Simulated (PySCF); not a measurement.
**CCSDT(Q)/STO-3G run of [GeH3]− (SMILES [GeH3-])**

What is the energy change on altering one bond length of [GeH3]− at CCSDT(Q)/STO-3G? The job is set up through a Python script.

The calculation is run with PySCF 2.14.0.

7 further runs of the same task are left out: 7 set aside as unsound or not needed.

## Step 1: The molecule

[GeH3]−: 4 atoms, total charge -1, spin state singlet. SMILES: `[GeH3-]`. Geometry: a GFN2-xTB relaxation, a rough one for these elements and not checked as a minimum.

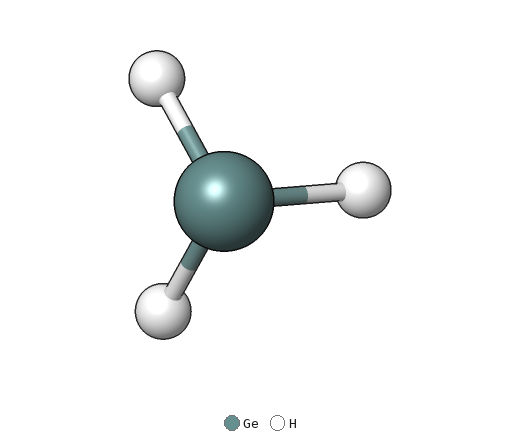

The structure, seen from a chosen angle (germanium teal, hydrogen white).

## Step 2: A single-point energy at CCSDT(Q)/STO-3G

Contents of run.py:

```python
from pyscf import gto, cc

molecule = gto.M(
    atom='''
Ge     0.468920    -0.274960    -0.542070
H      0.935040     0.154290     1.089240
H     -0.940860    -1.090590     0.102250
H     -0.463100     1.211260    -0.649430
''',
    verbose=4,
    max_memory=1860,
    spin=0,
    basis='sto-3g',
    charge=-1,
)

mf = molecule.RHF()
mf.conv_tol = 1e-10
mf.kernel()
if not mf.converged:
    mf = mf.newton().run(mf.mo_coeff, mf.mo_occ)

mycc = cc.CCSDT(mf, frozen=9)
mycc.kernel()
e_bracket, e_q = mycc.ccsdt_q()
etot = mycc.e_tot + e_q
print('E = %.10f Eh' % etot)
```

Started as:

```bash
$ OMP_NUM_THREADS=1 python run.py
```

The log of the run:

```text
PySCF version 2.14.0

[INPUT] num. atoms = 4
[INPUT] num. electrons = 36
[INPUT] charge = -1
[INPUT] spin (= nelec alpha-beta = 2S) = 0
[INPUT] symmetry False subgroup None
[INPUT] Mole.unit = angstrom
[INPUT] Symbol           X                Y                Z      unit          X                Y                Z       unit  Magmom
[INPUT]  1 Ge     0.468920000000  -0.274960000000  -0.542070000000 AA    0.886130374331  -0.519599095210  -1.024363840343 Bohr   0.0
[INPUT]  2 H      0.935040000000   0.154290000000   1.089240000000 AA    1.766969515513   0.291565843759   2.058365283921 Bohr   0.0
[INPUT]  3 H     -0.940860000000  -1.090590000000   0.102250000000 AA   -1.777967721558  -2.060916414189   0.193224496237 Bohr   0.0
[INPUT]  4 H     -0.463100000000   1.211260000000  -0.649430000000 AA   -0.875132168286   2.288949665641  -1.227244837076 Bohr   0.0

nuclear repulsion = 29.6227145027656
number of shells = 11
number of NR pGTOs = 63
number of NR cGTOs = 21
basis = sto-3g
ecp = {}

[... 35 lines left out ...]
converged SCF energy = -2053.23666034963
[... 16 lines left out ...]
WARN: A large `blksize` is being used, which may cause large memory consumption
[... 13 lines left out ...]
Init t2, MP2 energy = -2053.281877160521  E_corr(MP2) -0.045216810894
[... 13 lines left out ...]
RCCSDT converged
[... 5 lines left out ...]
E = -2053.3062765300 Eh
```

It took 1.9 s on 1 thread of Arm Neoverse V2, shared host; peak memory 0.12 GiB.

## Step 3: The distorted shape, same level

Contents of mol.xyz:

```xyz
4

Ge     0.934904    -1.018029    -0.488393
H      1.401024    -0.588779     1.142917
H     -0.474876    -1.833659     0.155927
H     -0.463100     1.211260    -0.649430
```

Contents of calc.py:

```python
from pyscf import gto, scf, cc

mol = gto.M(
    atom='mol.xyz',
    basis='sto-3g',
    max_memory=1860,
    verbose=3,
    charge=-1,
)

calc0 = scf.RHF(mol)
calc0.conv_tol = 1e-10
calc0.kernel()
if not calc0.converged:
    calc0 = calc0.newton().run(calc0.mo_coeff, calc0.mo_occ)

mycc = cc.CCSDT(calc0, frozen=9)
mycc.kernel()
e_bracket, e_q = mycc.ccsdt_q()
e_final = mycc.e_tot + e_q
print('Final energy', e_final)
```

Started as:

```bash
$ OMP_NUM_THREADS=1 python calc.py
```

The log of the run:

```text
converged SCF energy = -2053.09256588223
_make_eris_incore_RCCSDT

WARN: A large `blksize` is being used, which may cause large memory consumption
      for storing contraction intermediates. If memory is sufficient, consider using
      `pyscf.cc.rccsdt_highm.RCCSDT` instead.

RCCSDT converged
E(RCCSDT) = -2053.197307652327   E_corr = -0.1047417700992508
E_corr(same-spin) = -0.000477372523564263
E_corr(oppo-spin) = -0.104264397575687
_make_eris_incore_RCCSDT
Final energy -2053.1969982120295
```

Run time: 2 s. Hardware: 1 thread of Arm Neoverse V2, shared host; peak memory 0.1 GiB.

## Step 4: Results

Level: CCSDT(Q)/STO-3G, 9 core orbitals frozen.

| quantity | value |
| --- | --- |
| first shape: total energy | -2053.30628 Eh |
| first shape: HOMO energy (Hartree–Fock orbitals) | 2.02 eV |
| first shape: LUMO energy (Hartree–Fock orbitals) | 18.57 eV |
| first shape: HOMO–LUMO gap (to an unbound level, set by the basis) | 16.55 eV |
| first shape: correlation energy (9 core orbitals frozen) | -69.6 mEh |
| first shape: T1 diagnostic | 0.008 |
| distorted shape: total energy | -2053.19700 Eh |
| distorted shape: HOMO energy (Hartree–Fock orbitals) | 2.46 eV |
| distorted shape: LUMO energy (Hartree–Fock orbitals) | 12.81 eV |
| distorted shape: HOMO–LUMO gap (to an unbound level, set by the basis) | 10.35 eV |
| distorted shape: correlation energy (9 core orbitals frozen) | -104.4 mEh |
| distorted shape: T1 diagnostic | 0.036 |
| energy change with the Ge1–H4 bond stretched from 1.758 to 2.636 Å | 2.974 eV |

What this shows: With the Ge1–H4 bond stretched from 1.758 to 2.636 Å the energy rises by 2.97 eV (69 kcal/mol). The first shape isn't relaxed at this level, so the change isn't measured from a minimum. The minimal basis adds a large error of its own. The HOMO (first shape) lies at positive energy, 2.02 eV: the electron is unbound at this level or held by a compact basis; values depend on the basis. The T1 diagnostic (distorted shape) of 0.036 is above the customary mark for such species, so a single reference may not serve. The HOMO (distorted shape) lies at positive energy, 2.46 eV: the electron is unbound at this level or held by a compact basis; values depend on the basis.
